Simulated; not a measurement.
# F on Cu(100): change of the work function, part 2 of 4

How does F on the hollow site change the work function of Cu(100) as the layer fills?

Plane-wave DFT, PBE, built-in PAW.

So far, work function, upper face (eV): step 2 (the clean slab) 4.57.

**3. Adsorbate added, k-mesh 4×4×1, coverage 0.111 ML**

System of this step: Cu36F (F/Cu(100)). The cell holds 37 atoms: 36 Cu and 1 F. Its edges and angles: a = 7.658 Å, b = 7.658 Å, c = 24.147 Å, α = 90.0°, β = 90.0°, γ = 90.0°. Vacuum lies along c.

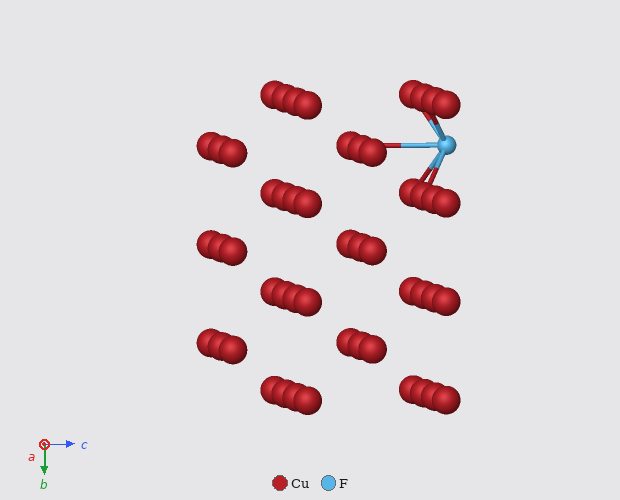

The cell of this step (copper red, fluorine blue). Bonds to atoms that aren't drawn are left out. Some periodic images of atoms are drawn too.

The clean slab as it ended is repeated in the plane and the adsorbate is set on one face; the cell's size fixes the coverage, and the k-mesh shrinks with it to keep the sampling density about even. Adsorbate and upper layers relax, since the dipole depends on the height.

File input.yaml:

```yaml
crystal:
  lattice:
    - [7.6579664403, 0.0, 0.0]
    - [0.0, 7.6579664403, 0.0]
    - [0.0, 0.0, 24.1470894331]
  atoms:
    - { symbol: Cu, position: [0.1666666667, 0.1666666667, 0.3727157273] }
    - { symbol: Cu, position: [0.0, 0.0, 0.4474659371] }
    - { symbol: Cu, position: [0.1666666667, 0.1666666667, 0.5235136092] }
    - { symbol: Cu, position: [0.0, 0.0, 0.5970893317] }
    - { symbol: Cu, position: [0.1666666667, 0.5, 0.3727157273] }
    - { symbol: Cu, position: [0.0, 0.3333333333, 0.4474659371] }
    - { symbol: Cu, position: [0.1666666667, 0.5, 0.5235136092] }
    - { symbol: Cu, position: [0.0, 0.3333333333, 0.5970893317] }
    - { symbol: Cu, position: [0.1666666667, 0.8333333333, 0.3727157273] }
    - { symbol: Cu, position: [0.0, 0.6666666667, 0.4474659371] }
    - { symbol: Cu, position: [0.1666666667, 0.8333333333, 0.5235136092] }
    - { symbol: Cu, position: [0.0, 0.6666666667, 0.5970893317] }
    - { symbol: Cu, position: [0.5, 0.1666666667, 0.3727157273] }
    - { symbol: Cu, position: [0.3333333333, 0.0, 0.4474659371] }
    - { symbol: Cu, position: [0.5, 0.1666666667, 0.5235136092] }
    - { symbol: Cu, position: [0.3333333333, 0.0, 0.5970893317] }
    - { symbol: Cu, position: [0.5, 0.5, 0.3727157273] }
    - { symbol: Cu, position: [0.3333333333, 0.3333333333, 0.4474659371] }
    - { symbol: Cu, position: [0.5, 0.5, 0.5235136092] }
    - { symbol: Cu, position: [0.3333333333, 0.3333333333, 0.5970893317] }
    - { symbol: Cu, position: [0.5, 0.8333333333, 0.3727157273] }
    - { symbol: Cu, position: [0.3333333333, 0.6666666667, 0.4474659371] }
    - { symbol: Cu, position: [0.5, 0.8333333333, 0.5235136092] }
    - { symbol: Cu, position: [0.3333333333, 0.6666666667, 0.5970893317] }
    - { symbol: Cu, position: [0.8333333333, 0.1666666667, 0.3727157273] }
    - { symbol: Cu, position: [0.6666666667, 0.0, 0.4474659371] }
    - { symbol: Cu, position: [0.8333333333, 0.1666666667, 0.5235136092] }
    - { symbol: Cu, position: [0.6666666667, 0.0, 0.5970893317] }
    - { symbol: Cu, position: [0.8333333333, 0.5, 0.3727157273] }
    - { symbol: Cu, position: [0.6666666667, 0.3333333333, 0.4474659371] }
    - { symbol: Cu, position: [0.8333333333, 0.5, 0.5235136092] }
    - { symbol: Cu, position: [0.6666666667, 0.3333333333, 0.5970893317] }
    - { symbol: Cu, position: [0.8333333333, 0.8333333333, 0.3727157273] }
    - { symbol: Cu, position: [0.6666666667, 0.6666666667, 0.4474659371] }
    - { symbol: Cu, position: [0.8333333333, 0.8333333333, 0.5235136092] }
    - { symbol: Cu, position: [0.6666666667, 0.6666666667, 0.5970893317] }
    - { symbol: F, position: [0.1666666667, 0.1666666667, 0.6272842727] }
kpoints:
  mp_grid: { grid: [4, 4, 1] }
hamiltonian:
  xc: pbe
scf:
  occupations: { method: fermi_dirac, width: 0.1 }
  convergence: { dr2_threshold: 1.0e-08 }
efield:
  axis: 3
  dipole_correction: true
  ramp_position: 0.97
  ramp_width: 0.06
relax:
  f_tol: 0.02
  max_steps: 60
  constraints:
    - { sites: [0, 1, 4, 5, 8, 9, 12, 13, 16, 17, 20, 21, 24, 25, 28, 29, 32, 33] }
output:
  write_potential: true
  write_density: true
  volumetric_format: npy
```

Run with:

```sh
$ dft run input.yaml --threads 4 --pin off --max-ram 16384MiB --backend cpu --events-out ev --progress --plain --runs-dir out
```

Numbers of over 12 decimals in the logs are rounded to 6 here.

The program printed:

```text
[...]
Crystal: 37 atoms, lattice volume = 1416.093 Å³
Basis set: ecut = 420 eV, 27677 PW (Γ), exchange–correlation on 108×108×324 points (8 copies of the dense FFT grid, shifted against one another)
Bands: 415, of which v1, the nominal top of the filled ones, is band 346 counted from 1 (345 counted from 0)
Symmetry: 8 space group operations
[...]
k-points: 6 of 16
[...]
SCF iter   1: F=—  HF=-239302.842623 eV  |F-HF|=—  |Δ(HF+E_count)|=         —  Δρ=1.95e-3  dr2=1.77e-1  ethr=1.77e-3  p=0.085 e·Å  D=1.08e-2 V/Å  ΔV_dip=-0.26 eV  dr2_dipole=1.13e-2  V_vac-E_F(+/−)=4.24/4.50 eV  ⟨swp⟩=7.2  Hψ=10304  notcnv=0  defer=174
[...]
SCF iter  12: F=-239302.876464 eV  HF=-239302.876464 eV  |F-HF|=1.65e-7  |Δ(HF+E_count)|=   1.87e-7  Δρ=8.49e-7  dr2=7.93e-9  ethr=1.45e-12  p=0.050 e·Å  D=6.40e-3 V/Å  ΔV_dip=-0.15 eV  dr2_dipole=3.35e-10  V_vac-E_F(+/−)=4.42/4.57 eV  ⟨swp⟩=7.5  Hψ=17036  notcnv=0
SCF 1 converged in 12 iterations: F = -239302.876464 eV  dr2 = 7.93e-9
[...]
relax step   1: F+E_penalty+E_count = -239302.87646425 eV  Δ(F+E_penalty+E_count) = +0.000e0 eV  max|allowed force component| = 3.540e0 eV/Å  Δτ_max = 0.0000 Å  (12 SCF iters, accepted)
[...]
SCF iter  11: F=-239303.407699 eV  HF=-239303.407699 eV  |F-HF|=3.77e-8  |Δ(HF+E_count)|=   1.47e-7  Δρ=8.18e-7  dr2=6.48e-9  ethr=1.45e-12  p=0.023 e·Å  D=2.99e-3 V/Å  ΔV_dip=-0.07 eV  dr2_dipole=7.50e-11  V_vac-E_F(+/−)=4.50/4.57 eV  ⟨swp⟩=9.0  Hψ=15641  notcnv=0
SCF 2 converged in 11 iterations: F = -239303.407699 eV  dr2 = 6.48e-9
relax step   2: F+E_penalty+E_count = -239303.40769881 eV  Δ(F+E_penalty+E_count) = -5.312e-1 eV  max|allowed force component| = 2.442e0 eV/Å  Δτ_max = 0.1345 Å  (11 SCF iters, accepted)
SCF iter   1: F=—  HF=-239303.881236 eV  |F-HF|=—  |Δ(HF+E_count)|=         —  Δρ=2.91e-3  dr2=1.93e-1  ethr=2.69e-4  p=0.023 e·Å  D=2.99e-3 V/Å  ΔV_dip=-0.07 eV  dr2_dipole=2.78e-2  V_vac-E_F(+/−)=4.51/4.58 eV  ⟨swp⟩=5.0  Hψ=6483  notcnv=0  defer=240
[...]
SCF iter  12: F=-239303.836262 eV  HF=-239303.836261 eV  |F-HF|=3.15e-8  |Δ(HF+E_count)|=   6.32e-8  Δρ=4.78e-7  dr2=2.68e-9  ethr=1.45e-12  p=-0.032 e·Å  D=-4.11e-3 V/Å  ΔV_dip=0.10 eV  dr2_dipole=2.69e-10  V_vac-E_F(+/−)=4.66/4.56 eV  ⟨swp⟩=8.7  Hψ=15345  notcnv=0
SCF 3 converged in 12 iterations: F = -239303.836262 eV  dr2 = 2.68e-9
relax step   3: F+E_penalty+E_count = -239303.83626150 eV  Δ(F+E_penalty+E_count) = -4.286e-1 eV  max|allowed force component| = 9.530e-1 eV/Å  Δτ_max = 0.1949 Å  (12 SCF iters, accepted)
[...]
relax step   4: F+E_penalty+E_count = -239303.92732283 eV  Δ(F+E_penalty+E_count) = -9.106e-2 eV  max|allowed force component| = 1.701e-1 eV/Å  Δτ_max = 0.2000 Å  (11 SCF iters, accepted)
SCF iter   1: F=—  HF=-239303.931037 eV  |F-HF|=—  |Δ(HF+E_count)|=         —  Δρ=4.75e-4  dr2=4.82e-3  ethr=4.82e-6  p=-0.082 e·Å  D=-1.05e-2 V/Å  ΔV_dip=0.25 eV  dr2_dipole=6.59e-4  V_vac-E_F(+/−)=4.81/4.56 eV  ⟨swp⟩=4.2  Hψ=5524  notcnv=0  defer=264
[...]
SCF iter   9: F=-239303.931053 eV  HF=-239303.931053 eV  |F-HF|=5.34e-8  |Δ(HF+E_count)|=   5.61e-8  Δρ=6.70e-7  dr2=6.44e-9  ethr=1.45e-12  p=-0.095 e·Å  D=-1.21e-2 V/Å  ΔV_dip=0.29 eV  dr2_dipole=3.75e-11  V_vac-E_F(+/−)=4.85/4.55 eV  ⟨swp⟩=7.2  Hψ=17034  notcnv=0
SCF 5 converged in 9 iterations: F = -239303.931053 eV  dr2 = 6.44e-9
relax step   5: F+E_penalty+E_count = -239303.93105259 eV  Δ(F+E_penalty+E_count) = -3.730e-3 eV  max|allowed force component| = 1.143e-2 eV/Å  Δτ_max = 0.0282 Å  (9 SCF iters, accepted)
NSCF: frozen V_eff on 6 k-points
the search or the solves at the SCF's close seem to have found levels that the self-consistency loop had missed (the run counts 2). By its estimate they hold under 1e-12 electrons; where the run keeps them, the occupations were computed again with them
[...]
SCF converged after 9 iterations
Free energy (F): -239303.931053 eV
[...]
Internal energy: -239303.519633 eV  (E = F + TS)
E sigma→0 (E₀):  -239303.725343 eV
Entropy (-TS):   -0.411419 eV (-11.119 meV/atom)
Fermi energy:    1.847792 eV
Dipole field:    D = -0.012133 V/Å  (p = -0.094951 e·Å, saw-weighted, corrected)
Work function:   Φ+ = 4.8474 eV   Φ− = 4.5544 eV
[...]
--- Forces (eV/Å), atoms counted from 1 ---
  atom   1  Cu    -0.00000000     0.00000000     0.10358756
  atom   2  Cu    -0.02852995    -0.02852995    -0.15141993
  atom   3  Cu    -0.00000000     0.00000000     0.01143374
  atom   4  Cu     0.00095486     0.00095486    -0.00030820
  atom   5  Cu     0.00000000    -0.00010866     0.11215472
  atom   6  Cu    -0.02852995     0.02852995    -0.15141993
  atom   7  Cu     0.00000000    -0.00053203     0.00247495
  atom   8  Cu     0.00095486    -0.00095486    -0.00030820
  atom   9  Cu     0.00000000     0.00010866     0.11215472
  atom  10  Cu     0.02173279     0.00000000    -0.10348967
  atom  11  Cu     0.00000000     0.00053203     0.00247495
  atom  12  Cu     0.00214043     0.00000000    -0.00071289
  atom  13  Cu    -0.00010866     0.00000000     0.11215472
  atom  14  Cu     0.02852995    -0.02852995    -0.15141993
  atom  15  Cu    -0.00053203     0.00000000     0.00247495
  atom  16  Cu    -0.00095486     0.00095486    -0.00030820
  atom  17  Cu    -0.00743223    -0.00743223     0.11356184
  atom  18  Cu     0.02852995     0.02852995    -0.15141993
  atom  19  Cu    -0.00244727    -0.00244727    -0.00046846
  atom  20  Cu    -0.00095486    -0.00095486    -0.00030820
  atom  21  Cu    -0.00743223     0.00743223     0.11356184
  atom  22  Cu    -0.02173279     0.00000000    -0.10348967
  atom  23  Cu    -0.00244727     0.00244727    -0.00046846
  atom  24  Cu    -0.00214043     0.00000000    -0.00071289
  atom  25  Cu     0.00010866     0.00000000     0.11215472
  atom  26  Cu     0.00000000     0.02173279    -0.10348967
  atom  27  Cu     0.00053203     0.00000000     0.00247495
  atom  28  Cu     0.00000000     0.00214043    -0.00071289
  atom  29  Cu     0.00743223    -0.00743223     0.11356184
  atom  30  Cu     0.00000000    -0.02173279    -0.10348967
  atom  31  Cu     0.00244727    -0.00244727    -0.00046846
  atom  32  Cu     0.00000000    -0.00214043    -0.00071289
  atom  33  Cu     0.00743223     0.00743223     0.11356184
  atom  34  Cu    -0.00000000     0.00000000     0.00328094
  atom  35  Cu     0.00244727     0.00244727    -0.00046846
  atom  36  Cu    -0.00000000     0.00000000     0.00565198
  atom  37  F      0.00000000     0.00000000    -0.01112163
  max |Σ_I F_I| component: 1.98e-6 eV/Å
--- Band table (eV; the first three rows and the last of 6) ---
  k-point 0: bands = [... 342 lower, 0.8010, 1.4208, 1.4304, 1.5149, 1.5149, 1.8351, 2.0317, 2.1851, ... 65 higher]
  k-point 1: bands = [... 342 lower, 1.3053, 1.4183, 1.6857, 1.6946, 1.7295, 1.8288, 1.9026, 2.3633, ... 65 higher]
  k-point 2: bands = [... 342 lower, 1.5481, 1.5644, 1.8327, 1.9741, 2.2637, 2.2953, 2.3199, 2.4167, ... 65 higher]
  k-point 5: bands = [... 342 lower, 2.1225, 2.1233, 2.1319, 2.1330, 2.1330, 2.1645, 2.8280, 2.8399, ... 65 higher]
--- Relaxed structure (5 steps of the walk, 5 accepted, 0 SCFs on fresh bases) ---
  F+E_penalty+E_count = -239303.93105259 eV   max|allowed force component| = 1.143e-2 eV/Å
  atoms:
    - { symbol: Cu, position: [0.166667, 0.166667, 0.3727157273] }
    - { symbol: Cu, position: [1.6666659794015235e-11, 1.6666659794015235e-11, 0.4474659371] }
    - { symbol: Cu, position: [0.166667, 0.166667, 0.522053] }
    - { symbol: Cu, position: [-0.00401291, -0.00401291, 0.598482] }
    - { symbol: Cu, position: [0.166667, 0.500000, 0.3727157273] }
    - { symbol: Cu, position: [1.6666659794015235e-11, 0.333333, 0.4474659371] }
    - { symbol: Cu, position: [0.166667, 0.498229, 0.523711] }
    - { symbol: Cu, position: [-0.00401291, 0.337346, 0.598482] }
    - { symbol: Cu, position: [0.166667, 0.833333, 0.3727157273] }
    - { symbol: Cu, position: [1.6666659794015235e-11, 0.666667, 0.4474659371] }
    - { symbol: Cu, position: [0.166667, 0.835104, 0.523711] }
    - { symbol: Cu, position: [0.000446364, 0.666667, 0.596621] }
    - { symbol: Cu, position: [0.500000, 0.166667, 0.3727157273] }
    - { symbol: Cu, position: [0.333333, 1.6666659794015235e-11, 0.4474659371] }
    - { symbol: Cu, position: [0.498229, 0.166667, 0.523711] }
    - { symbol: Cu, position: [0.337346, -0.00401291, 0.598482] }
    - { symbol: Cu, position: [0.500000, 0.500000, 0.3727157273] }
    - { symbol: Cu, position: [0.333333, 0.333333, 0.4474659371] }
    - { symbol: Cu, position: [0.499043, 0.499043, 0.523848] }
    - { symbol: Cu, position: [0.337346, 0.337346, 0.598482] }
    - { symbol: Cu, position: [0.500000, 0.833333, 0.3727157273] }
    - { symbol: Cu, position: [0.333333, 0.666667, 0.4474659371] }
    - { symbol: Cu, position: [0.499043, 0.834290, 0.523848] }
    - { symbol: Cu, position: [0.332887, 0.666667, 0.596621] }
    - { symbol: Cu, position: [0.833333, 0.166667, 0.3727157273] }
    - { symbol: Cu, position: [0.666667, 1.6666659794015235e-11, 0.4474659371] }
    - { symbol: Cu, position: [0.835104, 0.166667, 0.523711] }
    - { symbol: Cu, position: [0.666667, 0.000446364, 0.596621] }
    - { symbol: Cu, position: [0.833333, 0.500000, 0.3727157273] }
    - { symbol: Cu, position: [0.666667, 0.333333, 0.4474659371] }
    - { symbol: Cu, position: [0.834290, 0.499043, 0.523848] }
    - { symbol: Cu, position: [0.666667, 0.332887, 0.596621] }
    - { symbol: Cu, position: [0.833333, 0.833333, 0.3727157273] }
    - { symbol: Cu, position: [0.666667, 0.666667, 0.4474659371] }
    - { symbol: Cu, position: [0.834290, 0.834290, 0.523848] }
    - { symbol: Cu, position: [0.666667, 0.666667, 0.597181] }
    - { symbol: F, position: [0.166667, 0.166667, 0.650373] }
```

It took 13 min on 4 threads of Arm Neoverse V2, shared host; peak memory 10 GiB; 51 min of CPU time.

This run has no spin polarisation although its electron count is odd.

The steps of the relaxation:

```
step  energy less that of the first step (eV)  largest force component (eV/Å)
   1                                   0.0000                          3.5405
   2                                  -0.5312                          2.4421
   3                                  -0.9598                          0.9530
   4                                  -1.0509                          0.1701
   5                                  -1.0546                          0.0114
```

The run keeps the 8 symmetry operations that it works with, so distortions that break them were not tested.

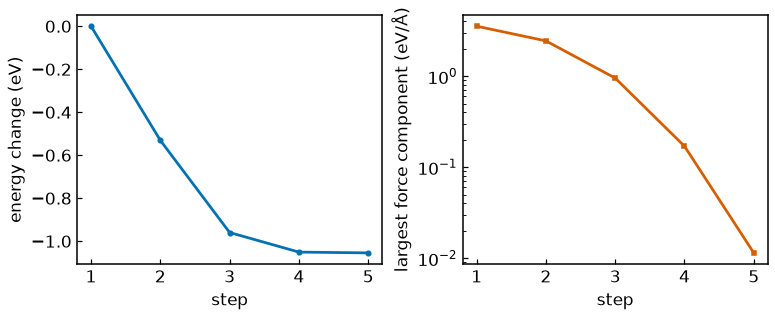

Energy and largest force along the relaxation.

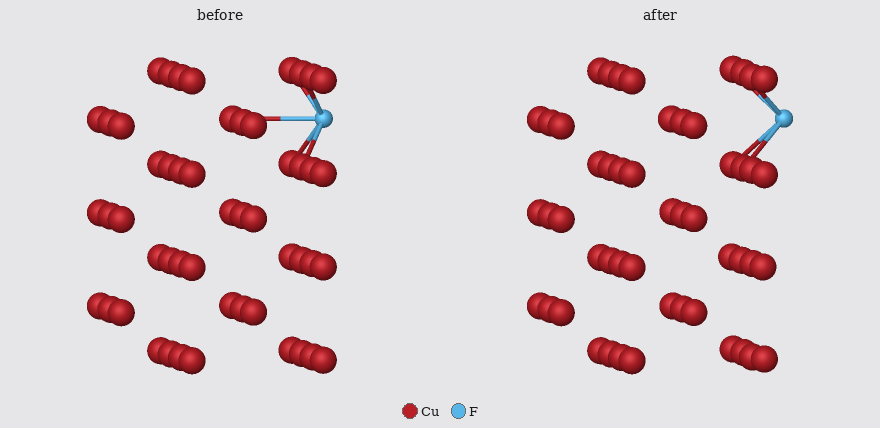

The structure before and after the relaxation, drawn at the same scale. Bonds to atoms that aren't drawn are left out.

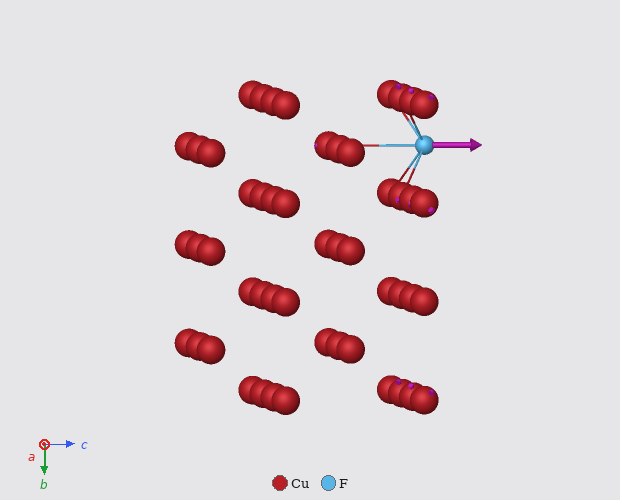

Displacements in the relaxation, exaggerated; the longest in the cell stands for 0.56 Å. Bonds to atoms that aren't drawn are left out. Some periodic images of atoms are drawn too.

The atoms that moved most (Å):

```
atom      dx      dy      dz  length
 F37   0.000   0.000   0.558   0.558
 Cu4  -0.031  -0.031   0.034   0.055
Cu16   0.031  -0.031   0.034   0.055
 Cu8  -0.031   0.031   0.034   0.055
Cu20   0.031   0.031   0.034   0.055
 Cu3   0.000   0.000  -0.035   0.035
Cu27   0.014   0.000   0.005   0.014
Cu11   0.000   0.014   0.005   0.014
```

The relaxed structure:

```xyz
37
Lattice="7.6580 0.0000 0.0000 0.0000 7.6580 0.0000 0.0000 0.0000 24.1471" Properties=species:S:1:pos:R:3
Cu    1.2763    1.2763    9.0000
Cu    0.0000    0.0000   10.8050
Cu    1.2763    1.2763   12.6061
Cu   -0.0307   -0.0307   14.4516
Cu    1.2763    3.8290    9.0000
Cu    0.0000    2.5527   10.8050
Cu    1.2763    3.8154   12.6461
Cu   -0.0307    2.5834   14.4516
Cu    1.2763    6.3816    9.0000
Cu    0.0000    5.1053   10.8050
Cu    1.2763    6.3952   12.6461
Cu    0.0034    5.1053   14.4067
Cu    3.8290    1.2763    9.0000
Cu    2.5527    0.0000   10.8050
Cu    3.8154    1.2763   12.6461
Cu    2.5834   -0.0307   14.4516
Cu    3.8290    3.8290    9.0000
Cu    2.5527    2.5527   10.8050
Cu    3.8217    3.8217   12.6494
Cu    2.5834    2.5834   14.4516
Cu    3.8290    6.3816    9.0000
Cu    2.5527    5.1053   10.8050
Cu    3.8217    6.3890   12.6494
Cu    2.5492    5.1053   14.4067
Cu    6.3816    1.2763    9.0000
Cu    5.1053    0.0000   10.8050
Cu    6.3952    1.2763   12.6461
Cu    5.1053    0.0034   14.4067
Cu    6.3816    3.8290    9.0000
Cu    5.1053    2.5527   10.8050
Cu    6.3890    3.8217   12.6494
Cu    5.1053    2.5492   14.4067
Cu    6.3816    6.3816    9.0000
Cu    5.1053    5.1053   10.8050
Cu    6.3890    6.3890   12.6494
Cu    5.1053    5.1053   14.4202
F     1.2763    1.2763   15.7046
```

This step gave:

| Item | Value |
| --- | --- |
| energy at zero smearing | -239303.7253 eV |
| work function, upper face | 4.847 eV |
| work function, lower face | 4.554 eV |
| dipole along the normal | -0.09495 e·Å |
| step between the vacuum levels | 0.2930 eV |

Running mean over 1.805 Å of the planar mean; the ramp of the sawtooth is left out. Table of electron's electrostatic potential energy less the Fermi level by z:

```
z (Å)  electron's electrostatic potential energy less the Fermi level (eV)
    3                                                                 4.55
    4                                                                 4.55
    5                                                                 4.55
    6                                                                 4.52
    7                                                                 4.08
    8                                                                -1.45
    9                                                                -8.29
   10                                                                -8.72
   11                                                                -8.72
   12                                                                -8.52
   13                                                                -8.87
   14                                                                -8.76
   15                                                                -6.00
   16                                                                 2.64
   17                                                                 4.64
   18                                                                 4.84
   19                                                                 4.85
   20                                                                 4.85
   21                                                                 4.85
```

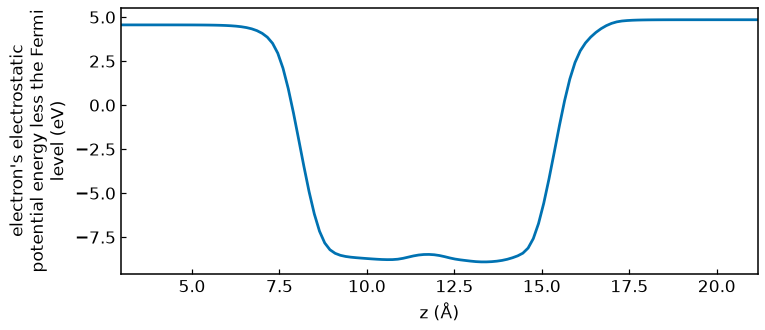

Electron's electrostatic potential energy less the Fermi level, plotted against z.

The relaxation took 5 steps and lowered the energy by 1.1 eV; the largest force on the free atoms ends at 0.011 eV/Å.

The covered face has 4.85 eV, +0.28 eV against the clean one; the bare back face has moved by -0.03 eV, a measure of how thin the slab is.

(Part 2 of 4 ends here.)

[Logs are printed without paths, hosts, clocks, repeated set-up lines and the standing remarks that a program may print on its own settings, such as how far it seeks lower states.]

[Hosts, paths, dates, database ids (printed as entryN), source tags and the programs' standing remarks are cut or masked in the printed files.]

[Maps of the electrostatic potential energy from the program leave out the sawtooth potential of an applied field or a dipole correction, so their vacuum need not be flat; planar profiles and work functions include it.]
